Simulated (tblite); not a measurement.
**Run report: C3H9F2Si2, geometry relaxation (part 1 of 4)**

The run: geometry relaxation of C3H9F2Si2, multiplicity 2, SMILES C[C]([SiH2][SiH3])C(F)F. Method and program: GFN2-xTB geometry optimisation, gas phase (tblite 0.8.0).

It belongs to a series of runs on one base structure; here: H added to sp2 C.

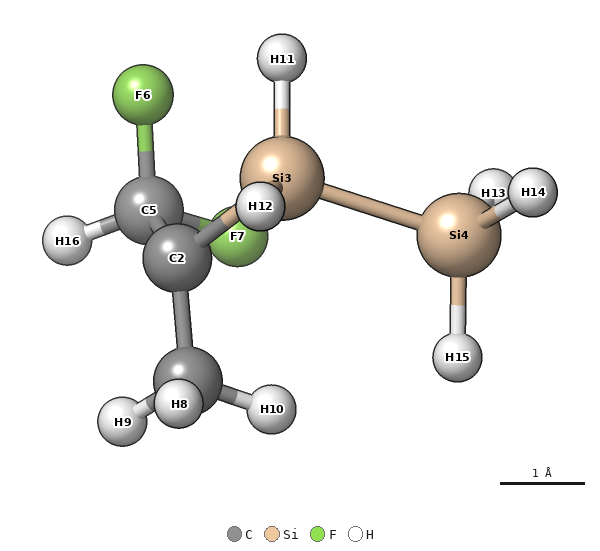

**Figure 1.** The input geometry (ball-and-stick view, seen at a tilt; atoms are numbered from 1 in the order of the input). Bond lengths as drawn: C–C 1.48 Å, C–F 1.38 to 1.41 Å, C–H 1.10 to 1.11 Å, C–Si 1.86 Å, H–Si 1.45 to 1.49 Å and Si–Si 2.25 Å.

## Summary

```json
{"quantity": "outcome", "value": "converged"}
{"quantity": "total energy", "value": "−649.4001 eV"}
{"quantity": "hardware", "value": "1 CPU thread, shared host"}
{"quantity": "wall time", "value": "0.76 s"}
{"quantity": "peak memory", "value": "0.18 GiB"}
```

## Input
```
{"job": {"kind": "relax", "xc": "GFN2-xTB", "basis": "xTB"}, "charge": 0, "multiplicity": 2}
C     -0.945300    -1.213000    -0.919500
C     -0.975200    -0.386400     0.305000
Si     0.672600    -0.188600     1.145200
Si     2.284800     0.484300    -0.273600
C     -1.844600     0.815900     0.298600
F     -1.735100     1.452600     1.520900
F     -1.353000     1.692000    -0.691800
H     -0.565000    -2.212800    -0.628400
H     -1.966200    -1.274200    -1.348100
H     -0.247900    -0.799200    -1.660800
H      0.686800     0.758800     2.236500
H      1.076900    -1.541400     1.576200
H      2.081700     1.890100    -0.564700
H      3.611500     0.240900     0.357100
H      2.127000    -0.287600    -1.497600
H     -2.916600     0.577600     0.133400
```

The first line tells a small driver script what to run in tblite; the rest is the geometry in Å.

Launch command:
```bash
OMP_NUM_THREADS=1 python <driver script> task.json out
```

## Output
```
step      E/eV     max force
  0    -648.97833    1.220
  1    -649.07659    0.819
  2    -649.15206    0.457
  3    -649.17957    0.452
  4    -649.21415    0.388
  5    -649.23826    0.392
  6    -649.25921    0.301
  7    -649.27183    0.243
  8    -649.28425    0.269
  9    -649.29682    0.303
 10    -649.30844    0.292
 11    -649.31680    0.223
 12    -649.32150    0.195
 13    -649.32482    0.174
 14    -649.32789    0.184
 15    -649.33026    0.191
 16    -649.33199    0.128
 17    -649.33324    0.089
 18    -649.33425    0.088
 19    -649.33519    0.098
 20    -649.33609    0.104
 21    -649.33704    0.089
 22    -649.33817    0.088
 23    -649.33949    0.119
 24    -649.34085    0.111
 25    -649.34202    0.077
 26    -649.34284    0.069
 27    -649.34350    0.067
 28    -649.34430    0.088
 29    -649.34523    0.088
 30    -649.34612    0.071
 31    -649.34685    0.081
 32    -649.34760    0.092
 33    -649.34864    0.135
 34    -649.35004    0.142
 35    -649.35160    0.100
 36    -649.35308    0.108
 37    -649.35451    0.095
 38    -649.35634    0.157
 39    -649.35898    0.188
 40    -649.36175    0.139
 41    -649.36363    0.080
 42    -649.36488    0.076
 43    -649.36609    0.096
 44    -649.36673    0.189
 45    -649.36891    0.121
 46    -649.37037    0.101
 47    -649.37219    0.091
 48    -649.37295    0.078
 49    -649.37442    0.078
 50    -649.37508    0.051
 51    -649.37552    0.047
 52    -649.37596    0.053
 53    -649.37665    0.071
 54    -649.37740    0.077
 55    -649.37798    0.072
 56    -649.37848    0.089
 57    -649.37892    0.064
 58    -649.37952    0.050
 59    -649.38002    0.049
 60    -649.38057    0.053
 61    -649.38099    0.050
 62    -649.38145    0.046
 63    -649.38197    0.051
 64    -649.38238    0.060
 65    -649.38266    0.045
 66    -649.38290    0.029
 67    -649.38310    0.028
 68    -649.38325    0.036
 69    -649.38349    0.037
 70    -649.38371    0.040
 71    -649.38400    0.039
 72    -649.38439    0.049
 73    -649.38494    0.062
 74    -649.38545    0.056
 75    -649.38580    0.046
 76    -649.38605    0.041
 77    -649.38640    0.051
 78    -649.38686    0.063
 79    -649.38733    0.047
 80    -649.38765    0.036
 81    -649.38784    0.035
 82    -649.38807    0.038
 83    -649.38843    0.050
 84    -649.38891    0.057
 85    -649.38937    0.051
 86    -649.38975    0.046
 87    -649.39014    0.046
 88    -649.39054    0.045
 89    -649.39086    0.028
 90    -649.39104    0.026
 91    -649.39113    0.022
 92    -649.39121    0.022
 93    -649.39129    0.027
 94    -649.39138    0.035
 95    -649.39151    0.036
 96    -649.39166    0.031
 97    -649.39182    0.026
 98    -649.39198    0.024
 99    -649.39214    0.028
100    -649.39233    0.032
101    -649.39256    0.033
102    -649.39279    0.036
103    -649.39294    0.048
104    -649.39311    0.026
105    -649.39324    0.020
106    -649.39337    0.021
107    -649.39347    0.024
108    -649.39361    0.031
109    -649.39375    0.041
110    -649.39389    0.041
111    -649.39409    0.039
112    -649.39442    0.051
113    -649.39495    0.060
114    -649.39567    0.064
115    -649.39637    0.052
116    -649.39667    0.115
117    -649.39733    0.065
118    -649.39770    0.057
119    -649.39845    0.061
120    -649.39906    0.041
121    -649.39938    0.033
122    -649.39958    0.055
123    -649.39974    0.043
124    -649.39989    0.019
125    -649.40000    0.021
126    -649.40005    0.014
127    -649.40007    0.011
128    -649.40008    0.010
```

## Trajectory as extended XYZ (Å, eV, eV/Å), 50 of the 129 frames kept, from step=0 to step=128
```
16
Properties=species:S:1:pos:R:3:forces:R:3 step=0 energy=-648.97833
C    -0.9453   -1.2130   -0.9195   -0.5480  -0.6280   0.0100
C    -0.9752   -0.3864    0.3050    0.7080   0.4990   0.3490
Si    0.6726   -0.1886    1.1452   -0.6780  -0.6920   0.7420
Si    2.2848    0.4843   -0.2736    0.8930   0.2150  -0.3100
C    -1.8446    0.8159    0.2986    0.6110  -0.2940   0.3040
F    -1.7351    1.4526    1.5209   -0.2700   0.0300  -1.0220
F    -1.3530    1.6920   -0.6918   -0.8050  -0.1230   0.7800
H    -0.5650   -2.2128   -0.6284   -0.3320   0.4000  -0.4180
H    -1.9662   -1.2742   -1.3481    0.6570  -0.1740   0.0050
H    -0.2479   -0.7992   -1.6608   -0.3210  -0.1020  -0.0330
H     0.6868    0.7588    2.2365   -0.1760   0.0250   0.3910
H     1.0769   -1.5414    1.5762   -0.1560   0.0530   0.1360
H     2.0817    1.8901   -0.5647    0.1860   0.2200  -0.1520
H     3.6115    0.2409    0.3571   -0.3310   0.1220  -0.3440
H     2.1270   -0.2876   -1.4976    0.2150  -0.0450  -0.2430
H    -2.9166    0.5776    0.1334    0.3470   0.4940  -0.1960
16
Properties=species:S:1:pos:R:3:forces:R:3 step=3 energy=-649.17957
C    -0.9579   -1.2242   -0.9105    0.1090   0.0920   0.0240
C    -0.9385   -0.3763    0.3096    0.0490  -0.1140  -0.0330
Si    0.6565   -0.2161    1.1889    0.4040   0.1550   0.1290
Si    2.3149    0.4946   -0.2890   -0.3680   0.0100  -0.0180
C    -1.8216    0.7953    0.3070   -0.0790   0.0230  -0.0640
F    -1.7506    1.4670    1.4770   -0.0460   0.2460   0.2120
F    -1.4019    1.6949   -0.6521   -0.1520   0.2950  -0.1280
H    -0.5832   -2.2058   -0.6521   -0.0380  -0.2870  -0.0880
H    -1.9439   -1.2879   -1.3530   -0.1800  -0.0860  -0.0420
H    -0.2750   -0.8093   -1.6605   -0.1300  -0.0340  -0.1100
H     0.6730    0.7576    2.2644   -0.1630  -0.0660   0.2940
H     1.0682   -1.5491    1.5910   -0.0240  -0.3060   0.2610
H     2.0967    1.9047   -0.5758    0.1780   0.0840  -0.1110
H     3.6025    0.2479    0.3374    0.2140   0.0330  -0.0950
H     2.1444   -0.2889   -1.5130    0.2020   0.0420  -0.0910
H    -2.8913    0.6045    0.1190    0.0240  -0.0890  -0.1400
16
Properties=species:S:1:pos:R:3:forces:R:3 step=5 energy=-649.23826
C    -0.9582   -1.2264   -0.9049   -0.0730  -0.2050  -0.0970
C    -0.9143   -0.3766    0.3112   -0.0390   0.1850   0.0670
Si    0.6792   -0.2204    1.2226    0.1490  -0.0100  -0.1130
Si    2.3040    0.5011   -0.2981   -0.0660  -0.0240   0.1100
C    -1.8142    0.7890    0.3076   -0.0230   0.3880   0.0500
F    -1.7628    1.4929    1.4695    0.0040  -0.0970   0.1510
F    -1.4400    1.7203   -0.6418    0.1380   0.1530  -0.2770
H    -0.5963   -2.2244   -0.6724    0.0130  -0.0960  -0.0050
H    -1.9456   -1.3017   -1.3574   -0.1190   0.0430   0.1640
H    -0.2992   -0.8171   -1.6705    0.0810   0.0420  -0.1760
H     0.6516    0.7511    2.3048   -0.1220  -0.1210   0.2120
H     1.0609   -1.5771    1.6210   -0.0460  -0.0570   0.1930
H     2.1199    1.9192   -0.5913    0.1240  -0.0130  -0.0840
H     3.6134    0.2551    0.3173   -0.0050   0.0710  -0.1670
H     2.1709   -0.2858   -1.5289    0.1270   0.0800  -0.0160
H    -2.8768    0.6099    0.1000   -0.1440  -0.3390  -0.0100
16
Properties=species:S:1:pos:R:3:forces:R:3 step=8 energy=-649.28425
C    -0.9618   -1.2371   -0.9067   -0.0040   0.1410   0.0470
C    -0.8994   -0.3576    0.3086    0.0620   0.1000  -0.1840
Si    0.7045   -0.2262    1.2397   -0.2610  -0.0640   0.0010
Si    2.2937    0.5051   -0.2963    0.1410   0.0300  -0.0300
C    -1.8120    0.8162    0.3049    0.0410  -0.1260  -0.1330
F    -1.7727    1.5026    1.4773   -0.0280  -0.0870  -0.1100
F    -1.4552    1.7528   -0.6575    0.0330  -0.0620   0.0760
H    -0.6051   -2.2458   -0.6871   -0.0070   0.1660   0.0600
H    -1.9610   -1.3071   -1.3399   -0.0280   0.0600   0.1850
H    -0.3144   -0.8232   -1.6919   -0.0650  -0.0870   0.0380
H     0.6217    0.7258    2.3555   -0.0440  -0.2490  -0.0250
H     1.0488   -1.5994    1.6656   -0.0690   0.1680   0.0710
H     2.1517    1.9265   -0.6125    0.0440  -0.0610  -0.0360
H     3.6208    0.2693    0.2823    0.0160   0.0510  -0.0850
H     2.2052   -0.2724   -1.5409    0.0330   0.0800   0.0390
H    -2.8724    0.5793    0.0876    0.1360  -0.0610   0.0850
16
Properties=species:S:1:pos:R:3:forces:R:3 step=10 energy=-649.30844
C    -0.9656   -1.2340   -0.9057    0.0290   0.1640   0.0290
C    -0.8877   -0.3355    0.2918    0.0930  -0.1220  -0.1220
Si    0.6968   -0.2349    1.2448   -0.0460   0.0840  -0.0170
Si    2.3000    0.5090   -0.2952   -0.0910  -0.0030  -0.0010
C    -1.8078    0.8273    0.2930    0.0490  -0.2810  -0.0640
F    -1.7799    1.4967    1.4742   -0.0200   0.0210  -0.1160
F    -1.4562    1.7661   -0.6647   -0.0800  -0.0300   0.1130
H    -0.6095   -2.2427   -0.6882    0.0030   0.1560   0.1240
H    -1.9741   -1.3030   -1.3104   -0.0650   0.0470   0.0740
H    -0.3257   -0.8331   -1.7030   -0.0970  -0.0700  -0.0040
H     0.6005    0.6878    2.3823   -0.0300  -0.1710  -0.0500
H     1.0355   -1.5957    1.6979   -0.0530   0.0750   0.0160
H     2.1736    1.9242   -0.6279   -0.0100   0.0240  -0.0160
H     3.6263    0.2824    0.2541    0.2280  -0.0030   0.0660
H     2.2275   -0.2569   -1.5436   -0.0210   0.0100  -0.0170
H    -2.8612    0.5511    0.0892    0.1100   0.0990  -0.0150
16
Properties=species:S:1:pos:R:3:forces:R:3 step=13 energy=-649.32482
C    -0.9695   -1.2254   -0.9060   -0.0320  -0.0600  -0.0540
C    -0.8703   -0.3281    0.2751   -0.0020  -0.0150   0.0640
Si    0.6933   -0.2355    1.2471    0.1630   0.0280  -0.0550
Si    2.3021    0.5115   -0.2927    0.1090  -0.0020   0.0330
C    -1.7992    0.8168    0.2834   -0.0160   0.0490   0.0460
F    -1.7862    1.4933    1.4609    0.0310  -0.0150   0.0280
F    -1.4663    1.7732   -0.6610   -0.0230  -0.0210  -0.0360
H    -0.6123   -2.2275   -0.6773    0.0270   0.0020   0.0960
H    -1.9886   -1.2955   -1.2830   -0.0500   0.0320   0.0120
H    -0.3425   -0.8448   -1.7168   -0.0390   0.0070  -0.1260
H     0.5805    0.6480    2.4015   -0.0420   0.0070   0.0450
H     1.0204   -1.5882    1.7226   -0.0230  -0.0120  -0.0300
H     2.1884    1.9261   -0.6406   -0.0380   0.0050   0.0200
H     3.6482    0.2923    0.2386    0.0380   0.0100   0.0350
H     2.2413   -0.2457   -1.5484   -0.0520  -0.0110   0.0060
H    -2.8469    0.5386    0.0852   -0.0530  -0.0050  -0.0840
16
Properties=species:S:1:pos:R:3:forces:R:3 step=16 energy=-649.33199
C    -0.9733   -1.2246   -0.9109    0.0020   0.0110   0.0540
C    -0.8635   -0.3286    0.2730    0.0190   0.0840  -0.0260
Si    0.7101   -0.2298    1.2395   -0.0370  -0.0150   0.0200
Si    2.3169    0.5126   -0.2888    0.1150   0.0290  -0.0480
C    -1.7986    0.8136    0.2833   -0.0170   0.0310  -0.0110
F    -1.7844    1.4897    1.4594   -0.0060  -0.0090   0.0320
F    -1.4719    1.7713   -0.6634    0.0150  -0.0150  -0.0280
H    -0.6094   -2.2189   -0.6586   -0.0180  -0.0240  -0.0420
H    -2.0012   -1.2880   -1.2698    0.0330  -0.0380   0.0130
H    -0.3564   -0.8503   -1.7368   -0.0840  -0.0330  -0.0010
H     0.5682    0.6313    2.4106   -0.0150   0.0160  -0.0060
H     1.0117   -1.5851    1.7256    0.0080  -0.0250  -0.0500
H     2.1873    1.9265   -0.6413   -0.0130  -0.0160   0.0360
H     3.6658    0.2969    0.2404    0.0110   0.0140   0.0100
H     2.2376   -0.2428   -1.5477   -0.0190   0.0010   0.0460
H    -2.8465    0.5349    0.0740    0.0060  -0.0110   0.0020
16
Properties=species:S:1:pos:R:3:forces:R:3 step=18 energy=-649.33425
C    -0.9748   -1.2243   -0.9090    0.0050   0.0200   0.0350
C    -0.8595   -0.3226    0.2708    0.0290   0.0220  -0.0430
Si    0.7143   -0.2290    1.2385   -0.0360   0.0170   0.0060
Si    2.3298    0.5150   -0.2903   -0.0430  -0.0040   0.0220
C    -1.7994    0.8158    0.2828    0.0160  -0.0130  -0.0220
F    -1.7845    1.4880    1.4612   -0.0290   0.0120  -0.0110
F    -1.4732    1.7703   -0.6665    0.0030   0.0230  -0.0030
H    -0.6099   -2.2182   -0.6555   -0.0180  -0.0070  -0.0420
H    -2.0035   -1.2884   -1.2641    0.0060  -0.0480   0.0300
H    -0.3674   -0.8545   -1.7443   -0.0560  -0.0270   0.0290
H     0.5623    0.6267    2.4144    0.0010   0.0040  -0.0340
H     1.0091   -1.5864    1.7236    0.0130  -0.0210  -0.0560
H     2.1865    1.9260   -0.6393    0.0010   0.0260   0.0240
H     3.6729    0.2998    0.2411    0.0840   0.0060   0.0250
H     2.2356   -0.2417   -1.5446    0.0010  -0.0180   0.0100
H    -2.8460    0.5323    0.0699    0.0220   0.0080   0.0310
16
Properties=species:S:1:pos:R:3:forces:R:3 step=21 energy=-649.33704
C    -0.9779   -1.2240   -0.9037   -0.0310  -0.0490  -0.0470
C    -0.8500   -0.3119    0.2632   -0.0150  -0.0390   0.0090
Si    0.7167   -0.2270    1.2383    0.0350  -0.0080  -0.0200
Si    2.3422    0.5174   -0.2873   -0.0230  -0.0140   0.0730
C    -1.7974    0.8181    0.2795    0.0160   0.0210  -0.0090
F    -1.7890    1.4879    1.4602   -0.0070   0.0210  -0.0360
F    -1.4760    1.7738   -0.6703   -0.0110   0.0490   0.0140
H    -0.6126   -2.2186   -0.6568    0.0220  -0.0130   0.0160
H    -2.0076   -1.2957   -1.2509   -0.0680  -0.0250   0.0520
H    -0.3885   -0.8629   -1.7522    0.0310   0.0210  -0.0220
H     0.5540    0.6211    2.4164    0.0090   0.0180  -0.0130
H     1.0070   -1.5908    1.7133    0.0100   0.0070  -0.0570
H     2.1868    1.9292   -0.6337    0.0200   0.0010   0.0250
H     3.6921    0.3054    0.2436   -0.0160   0.0200  -0.0200
H     2.2345   -0.2425   -1.5394    0.0240  -0.0050   0.0220
H    -2.8421    0.5295    0.0683    0.0050  -0.0050   0.0130
16
Properties=species:S:1:pos:R:3:forces:R:3 step=24 energy=-649.34085
C    -0.9868   -1.2301   -0.9032   -0.0170  -0.0120  -0.0080
C    -0.8411   -0.3044    0.2525   -0.0400  -0.0190   0.0090
Si    0.7231   -0.2243    1.2324   -0.0310  -0.0270  -0.0040
Si    2.3551    0.5185   -0.2708    0.0680   0.0350  -0.0520
C    -1.7926    0.8238    0.2721   -0.0160  -0.0020   0.0020
F    -1.7954    1.4916    1.4536    0.0560   0.0230  -0.0010
F    -1.4795    1.7863   -0.6736   -0.0200   0.0010   0.0220
H    -0.6115   -2.2210   -0.6555    0.0290   0.0030   0.0260
H    -2.0255   -1.3119   -1.2226   -0.0260  -0.0120   0.0200
H    -0.4135   -0.8716   -1.7648   -0.0160   0.0040  -0.0140
H     0.5466    0.6181    2.4119    0.0170   0.0070   0.0020
H     1.0078   -1.5955    1.6835    0.0140  -0.0110  -0.0160
H     2.1893    1.9323   -0.6180    0.0370  -0.0510   0.0330
H     3.7167    0.3165    0.2461   -0.1010   0.0220  -0.0400
H     2.2358   -0.2450   -1.5246    0.0500   0.0360   0.0750
H    -2.8360    0.5257    0.0696   -0.0030   0.0030  -0.0540
```

Hardware: one thread of Arm Neoverse V2. The machine was shared with other jobs.
